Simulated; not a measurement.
# States layer by layer in Y/Re(0001)

The density of states of Y/Re(0001), projected onto the atoms of each layer (PBE, 6 × 6 k-points in the plane). Symbols along the top name the layers, the dashed line is the Fermi level. The brightest or darkest 1 % of values share one colour.

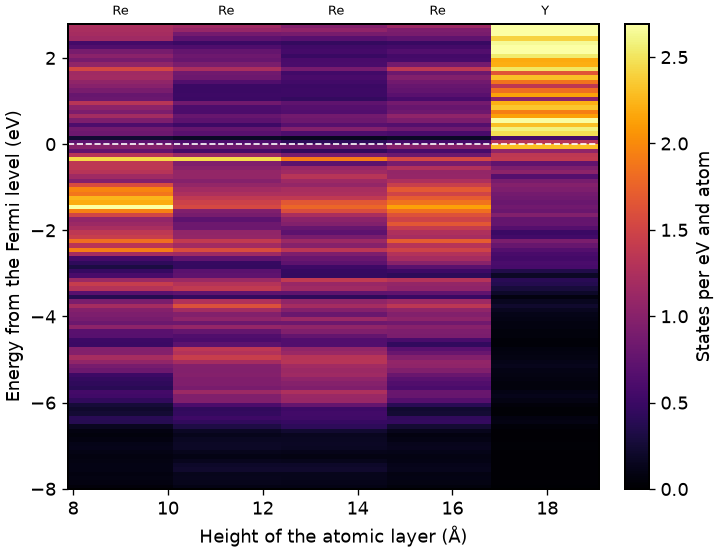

Within 1 eV of the Fermi level the Y layer at 18.0 Å (one atom a cell, where full layers have four) has the most states, 1.59 per eV and atom, and the Re layers at 11.2 and 13.5 Å the fewest, 0.86. There is one Y atom to 26.4 Å² of surface. Y sits on the upper face alone, in hcp hollows; whether it would rather sit elsewhere isn't told here. The lower face is bare. Only some of the empty bands were computed, so the map stops below the last of them and may lack states near its top. Spin–orbit coupling is left out.

Cost of the run (relaxation of atoms and DOS, PBE, YRe16, 17 atoms, k-mesh 6×6×1, cutoff 420 eV): 6.9 min of wall time on 4 threads of Arm Neoverse N1, shared host.
